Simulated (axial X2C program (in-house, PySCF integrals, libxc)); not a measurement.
## Relativistic diatomic calculation for ScN⁻

ScN⁻, single determinant with Ω = 3/2 (not the lowest found). Computed at this level: PBE0, two-component X2C with atomic mean-field Coulomb and Gaunt terms, Sc dyall-acv3z, N dyall-av3z (cores contracted) (axial X2C program (in-house, PySCF integrals, libxc)).

## Input file
```
{"zs": [21, 7], "q": -1, "bas": ["dyall-acv3z", "dyall-av3z"], "levels": ["PBE0", "HF", "BHandHLYP"], "cc": true, "r0": 1.76, "thr": -1.0, "nmax": 90, "npts": 10, "nst": 2, "ntry": 6}
```

The line is the task of a batch: nuclear charges, charge, bases, the levels to run, a first guess of the distance and further settings. This report covers PBE0 with spin-orbit coupling. The log is that of the reference distance 1.683 Å, started from orbitals converged before.

Hardware: 1 thread of Arm Neoverse V2, 24 GiB of memory available, shared host.

Launched within a batch (the task file carries these settings):
```bash
python <driver script> task.json out
```

## The program's output
```
two-component X2C + atomic mean field  PBE0
basis functions 197  fitting functions 1028  grid points 5074
iter        total energy     max residual
   1       -818.578233283     5.56e-06
   2       -818.578233282     1.14e-05
converged
one-electron -1217.45683737  Coulomb 398.86532997  exact exchange -11.25084843  xc functional -34.79075751  nuclear repulsion 46.22046940  atomic mean-field constant -0.16558935
```

## The points of the curve

| R (Å) | E (hartree) | dipole (D; origin at the first atom, positive when the second is positive) | highest filled (eV) | lowest empty (eV) |
| --- | --- | --- | --- | --- |
| 1.464 | −818.487936 | 1.86 | 0.38 | −0.59 |
| 1.532 | −818.528830 | 1.09 | 0.31 | −0.10 |
| 1.582 | −818.551045 | 0.52 | 0.26 | 0.22 |
| 1.633 | −818.567193 | −0.01 | 0.21 | 0.50 |
| 1.683 | −818.578233 | −0.53 | 0.15 | 0.75 |
| 1.742 | −818.585788 | −1.10 | 0.09 | 1.00 |
| 1.801 | −818.588727 | −1.63 | 0.04 | 1.22 |
| 1.877 | −818.587310 | −2.28 | −0.03 | 1.46 |
| 1.969 | −818.579948 | −3.00 | −0.10 | 1.67 |

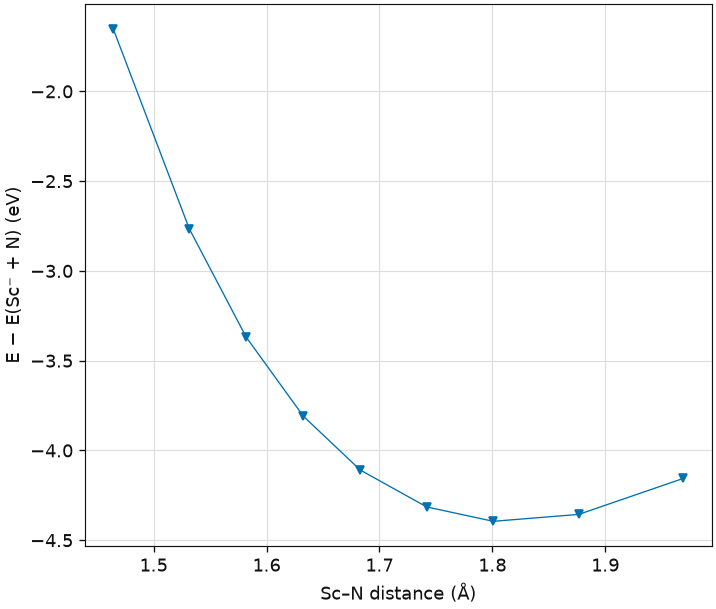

*Energy at 9 bond lengths, for one set of occupations held fixed; the line joins the points.*

A polynomial of degree 6 through 8 points gives rₑ = 1.817 Å, ωₑ = 818.7 cm⁻¹, ωₑxₑ = 3.8 cm⁻¹ and Bₑ = 0.4780 cm⁻¹. The minimum lies 4.40 eV below Sc⁻ + N, each computed as one determinant at the same level.

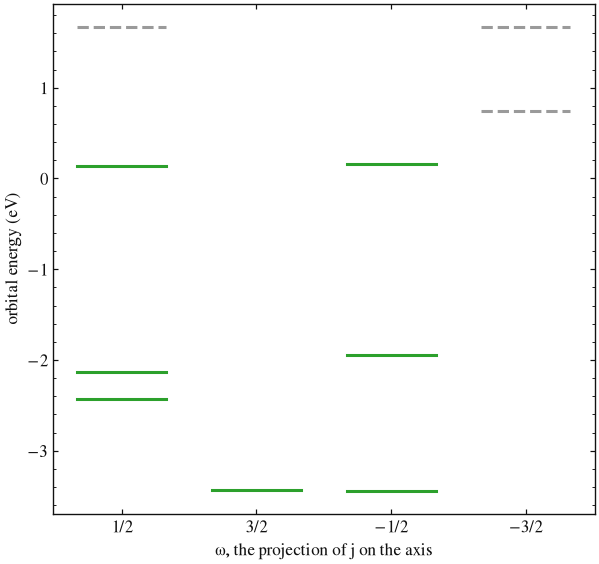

*Orbital energies near the frontier at 1.68 Å, filled (solid) and empty (dashed).*

The highest filled spinor (−1/2; 67 % Sc s, 12 % Sc p) lies at 0.15 eV, the lowest empty one (−3/2; 58 % N p, 32 % Sc d) at 0.75 eV. A filled level above zero is held only by the finite basis .

## Results in brief

- outcome: converged; a filled level lies above zero
- bond length rₑ: 1.817 Å
- ωₑ: 818.7 cm⁻¹
- energy at the minimum: −818.58886 hartree
- depth below the fragments: 4.40 eV
- wall time: 5.5 s
- peak memory: 0.6 GiB

## Remarks

The highest filled level (PBE0, up to 0.38 eV) lies above zero. That is common for anions, where the functional's self-interaction leaves the outer electrons unbound; only the finite basis holds them, so such levels depend on it. Limits: 9 of the 10 points asked for were kept; at some distances an empty level lies below a filled one, since the occupations are held fixed.
